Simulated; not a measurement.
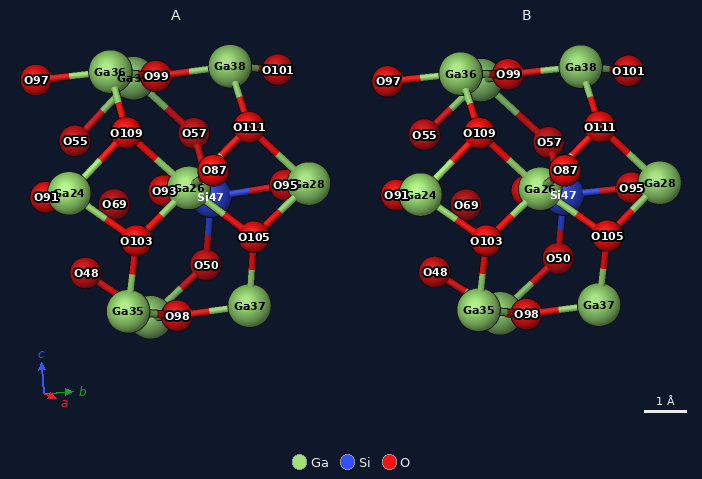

Two geometries of a defect cell of composition Ga₄₆SiO₇₂ (cell charge −1), drawn at one scale. One is the start of a relaxation, the other its converged end. Style: ball-and-stick. Shown: the atoms within 4.2 Å of the atom that moves most (axes of the cell of the calculation (origin shifted)), slightly off an axis.

These are results of an electronic-structure code, DFT, PBEsol, PAW, plane waves, not measurements. (plane-wave cutoff 420 eV; k-point mesh 1 × 1 × 1; mesh shifted by (0.25, 0.25, 0.25); collinear spin; atoms relaxed in a fixed cell; force threshold 0.03 eV/Å; at most 80 steps)

Q: Which geometry has the lower energy?

A: Structure B is the relaxed one. The atom that moves furthest is an O atom (0.31 Å along +b). Largest moves by element: O 0.31 Å, Ga 0.16 Å, Si 0.08 Å. The cell doesn't change. Some distances before and after: O–Si 1.863 → 1.590 Å, Ga–O 2.034 → 2.269 Å, O–Si 1.911 → 1.692 Å, O–Si 1.874 → 1.687 Å. Among the angles between lasting bonds that change: Ga–O–Si 123.3° → 136.1°, O–Ga–O 95.9° → 103.9°, O–Ga–O 92.6° → 99.8°. After 6 geometry steps the energy has fallen by 4.322 eV per cell of the calculation. The largest force component goes from 4.6 to 0.024 eV/Å.

Limits of the set-up: the cell is charged, on a uniform background, and energies carry no finite-size correction.

The PBEsol relaxation behind this (119 atoms in its input) took 13 s (wall time) on one NVIDIA GB200 GPU, with 8 threads of Arm Neoverse V2. Launch command: `dft run in.yaml --threads 8 --pin off --max-ram 118750MiB --runs-dir r --events-out ev --progress --plain --backend cuda --devices 0, --max-vram 170GiB`. The host was shared, so the time is rough. The program was a development build.
